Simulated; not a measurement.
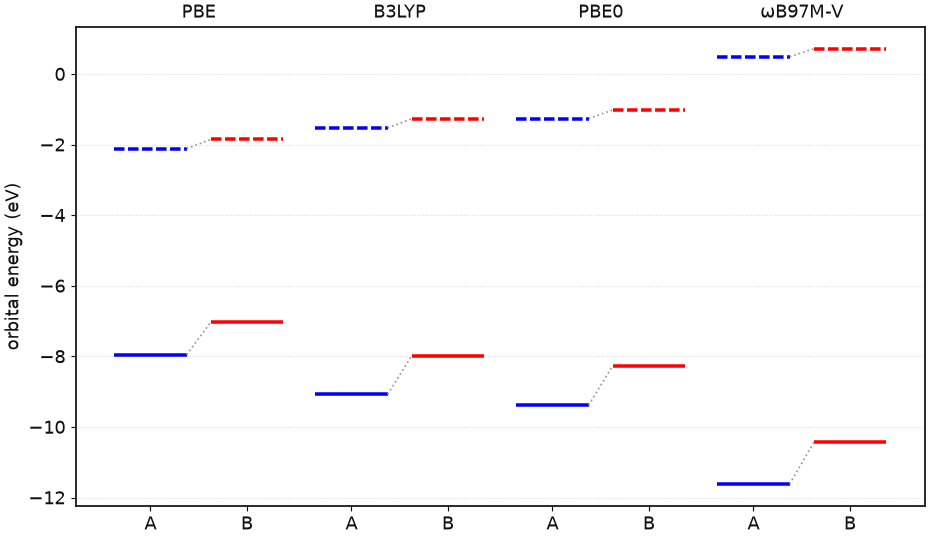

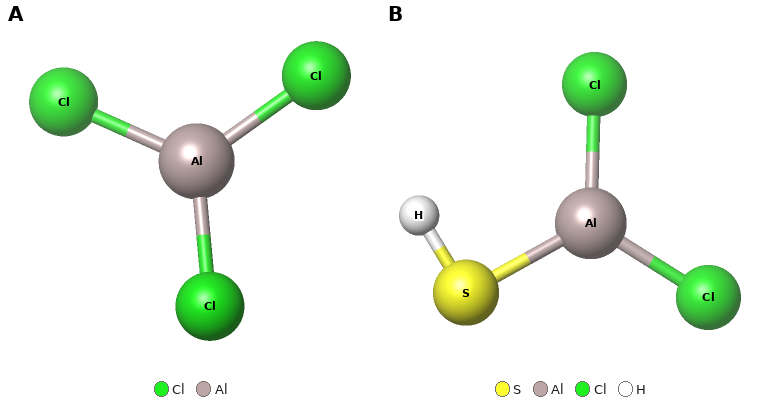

One change: A, AlCl₃ (SMILES [Cl][Al]([Cl])[Cl]), becomes B, AlHSCl₂ (SMILES [SH][Al]([Cl])[Cl]). Cl on Al is replaced by SH. HOMO (solid) and LUMO (dashed) computed in def2-TZVPP at PBE0-D4/def2-TZVP geometries, both minima by their frequencies, gas phase. Empty levels above zero depend strongly on the basis.

What does the change do to HOMO and LUMO?

PBE: the HOMO rises by 0.93 eV, the LUMO rises by 0.26 eV, and the separation goes from 5.84 to 5.18 eV. B3LYP: the HOMO rises by 1.09 eV, the LUMO rises by 0.26 eV, and the separation goes from 7.55 to 6.72 eV. PBE0: the HOMO rises by 1.12 eV, the LUMO rises by 0.25 eV, and the separation goes from 8.12 to 7.25 eV. ωB97M-V: the HOMO rises by 1.18 eV, the LUMO rises by 0.22 eV, and the separation goes from 12.11 to 11.15 eV.

Do the functionals agree on the effect?

They agree on the direction for both levels; the HOMO shift lies between 0.93 and 1.18 eV and the LUMO shift between 0.22 and 0.26 eV, while the separations themselves differ by up to 6.3 eV between functionals.
